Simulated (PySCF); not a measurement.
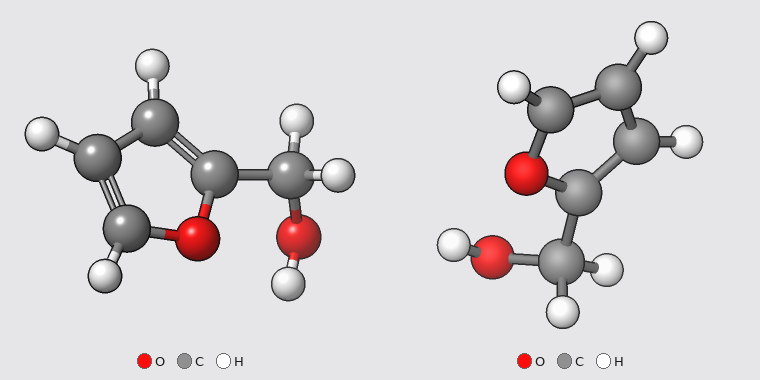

The same structure drawn twice, from different directions.

Question: Which formula does it have?

Answer: C5H6O2, 13 atoms: 5 carbon, 6 hydrogen and 2 oxygen.

Question: Count the bonded pairs by element.

Answer: 5 C–H, 4 C–C, 3 C–O, 1 O–H.

More results for the same structure follow; atom numbers are the same in all pictures, views and colours differ. The geometry was computed by an optimisation with PBE0-D3(BJ)/def2-SVP. No frequency run is at hand to confirm it as a minimum.

### Geometry

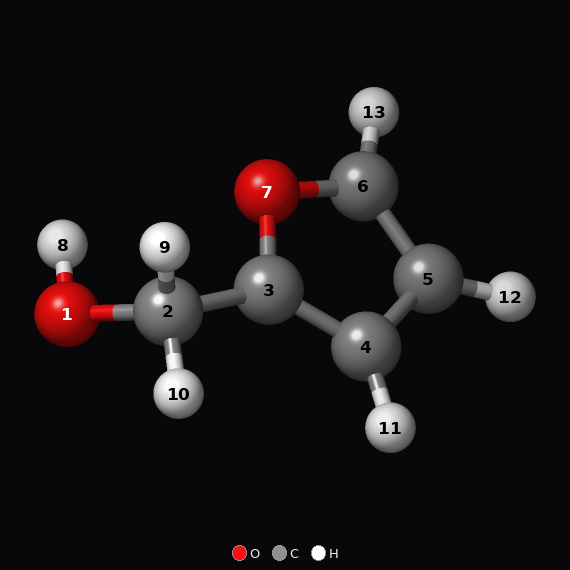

The atoms are numbered. No frequency run is at hand to confirm it as a minimum.

List the bonds and their lengths.

```csv
bond,length (Å),order
O1–C2,1.403,single
O1–H8,0.964,single
C2–C3,1.488,single
C2–H9,1.110,single
C2–H10,1.099,single
C3–C4,1.364,aromatic
C3–O7,1.356,aromatic
C4–C5,1.431,aromatic
C4–H11,1.088,single
C5–C6,1.362,aromatic
C5–H12,1.088,single
C6–O7,1.350,aromatic
C6–H13,1.087,single
```

### NMR shielding

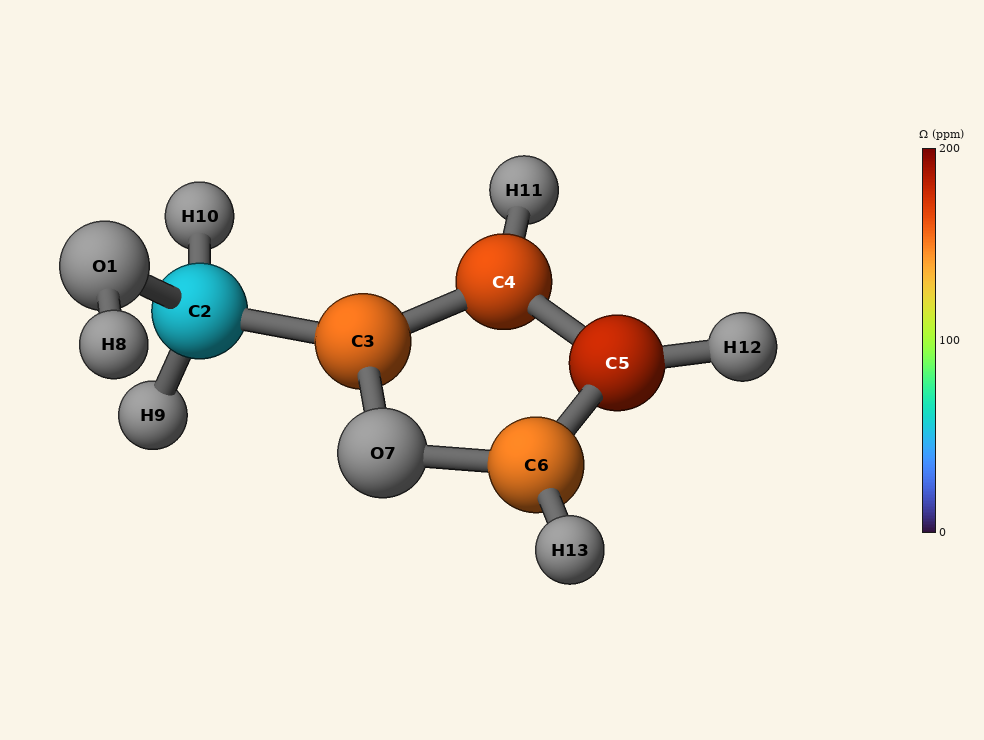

The C atoms are coloured by the span of their shielding tensor. No frequency run is at hand to confirm it as a minimum. Level of theory: GIAO PBE0/pcSseg-1 NMR shielding, non-relativistic, gas phase (PySCF 2.14.0). Principal shieldings σ11 ≤ σ22 ≤ σ33, span Ω = σ33 − σ11, skew κ = 3(σiso − σ22)/Ω.

Question: Which C atom has the most anisotropic shielding?

Answer: C5, with a span of 177 ppm.

Give the shielding tensors of the C atoms.

```json
{"atom": "C2", "σ11": "102.4", "σ22": "112.8", "σ33": "157.8", "σiso": "124.3", "Ω": "55.4", "κ": "0.63"}
{"atom": "C3", "σ11": "−51.2", "σ22": "26.2", "σ33": "100.7", "σiso": "25.2", "Ω": "151.8", "κ": "−0.02"}
{"atom": "C4", "σ11": "−5.6", "σ22": "68.3", "σ33": "155.4", "σiso": "72.7", "Ω": "161.0", "κ": "0.08"}
{"atom": "C5", "σ11": "−19.2", "σ22": "65.8", "σ33": "158.0", "σiso": "68.2", "Ω": "177.2", "κ": "0.04"}
{"atom": "C6", "σ11": "−41.9", "σ22": "50.6", "σ33": "106.7", "σiso": "38.5", "Ω": "148.6", "κ": "−0.24"}
```

Shieldings and span in ppm.

### Ring current

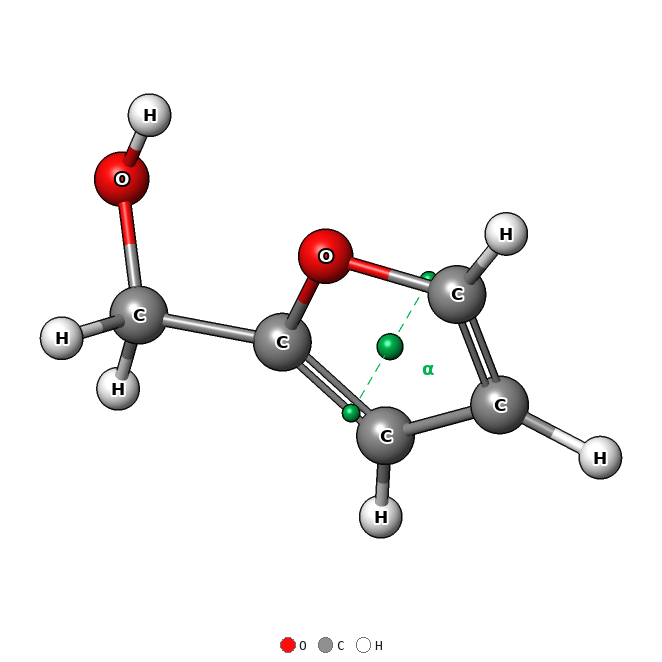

The small points mark where nucleus-independent chemical shifts (NICS) were computed: at the centre of each lettered ring and 1 Å above and below it. No frequency run is at hand to confirm it as a minimum. Level of theory: GIAO PBE0/pcSseg-1 NMR shielding, non-relativistic, gas phase (PySCF 2.14.0).

Give NICS(0), NICS(1) and the out-of-plane component NICS(1)zz for each ring (means of the two sides).

```json
{"ring": "α", "members": "C4O", "NICS(0)": "−11.9", "NICS(1)": "−10.2", "NICS(1)zz": "−25.9"}
```

Values in ppm.

Question: What do the values say about the ring currents?

Answer: Ring α: diatropic, as in an aromatic ring. NICS is one index among several.

### Electronic properties

No frequency run is at hand to confirm it as a minimum. Properties computed with B3LYP/pcJ-1, gas phase (PySCF 2.14.0).

Question: Give the HOMO energy (Kohn–Sham orbital) at this level.

Answer: −6.45 eV.

Question: Give the LUMO energy (Kohn–Sham orbital) at this level.

Answer: −0.13 eV.

Question: What is the dipole moment?

Answer: 1.71 D.

Wall-clock times with 13 atoms in the input: PBE0/pcSseg-1 NMR shielding, 11 s; B3LYP/pcJ-1 indirect spin-spin coupling, 22 s; PBE0-D3(BJ)/def2-SVP geometry optimisation, 36 s. They ran on one thread (processor not recorded). The times give a sense of scale, and aren't a controlled comparison.
